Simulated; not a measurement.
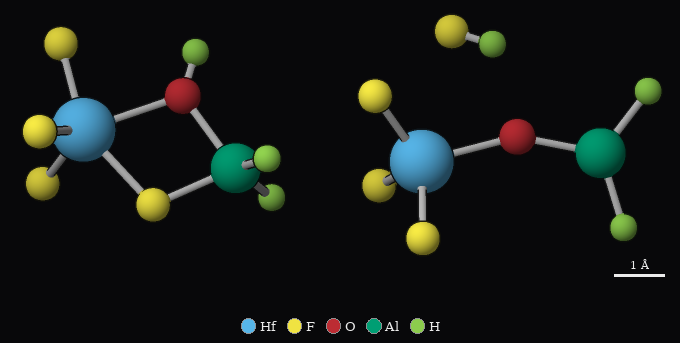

Two geometries of HfAlH3OF4, drawn at one scale. One is the start of a relaxation, the other its converged end. Style: ball-and-stick. Shown at a tilt.

Method: RKS PBE0/def2-SVP. Set-up: no spin polarisation; force threshold 0.03 eV/Å; at most 50 steps.

Question: Which of the two is the end point?

Answer: The left one is the relaxed one. The run was meant to prepare an end point of a later path (reaction) calculation, from a guessed geometry; whether the relaxed structure still is that end point isn't judged here. The atom that moves furthest after the best rigid fit is an H atom (2.48 Å). Largest moves by element: H 2.48 Å, F 1.89 Å, O 0.88 Å, Hf 0.79 Å, Al 0.62 Å. Some distances before and after: Al–F 4.222 → 1.837 Å, F–H 0.926 → 2.743 Å, F–Hf 3.170 → 1.911 Å, H–O 2.205 → 0.963 Å. New bonds form, among them: Al–F (4.22 → 1.84 Å), F–Hf (3.17 → 1.91 Å), H–O (2.20 → 0.96 Å). Bonds break, among them: F–H (0.93 → 2.74 Å). Bond angles that change, for instance: Hf–O–Al 153.1° → 105.9°, F–Hf–O 105.7° → 67.6°, F–Hf–F 106.7° → 92.5°. The energy falls by 213.2 kJ/mol in 44 accepted moves (47 points after the start). The largest force component goes from 1.3 to 0.015 eV/Å. The line search rejected the trial steps at points 12, 25, 45 of the run, counted from 0. The forces were under the threshold at step 14 (counted from 0), but the run went on from there.

Limits of the set-up: the start holds two separate molecules, 2.2 Å apart at their closest, whose relative position is a soft coordinate and is computed without a dispersion correction.

The PBE0/def2-SVP relaxation behind this (10 atoms in its input) took 2.7 min of wall time on 4 threads of Arm Neoverse V1, with a peak memory of 0.37 GiB. Command: `dft run input.yaml --threads 4 --pin off --max-ram 5120MiB --backend cpu --events-out ev --progress --plain --runs-dir out`. The host was shared, and the program was a development build.
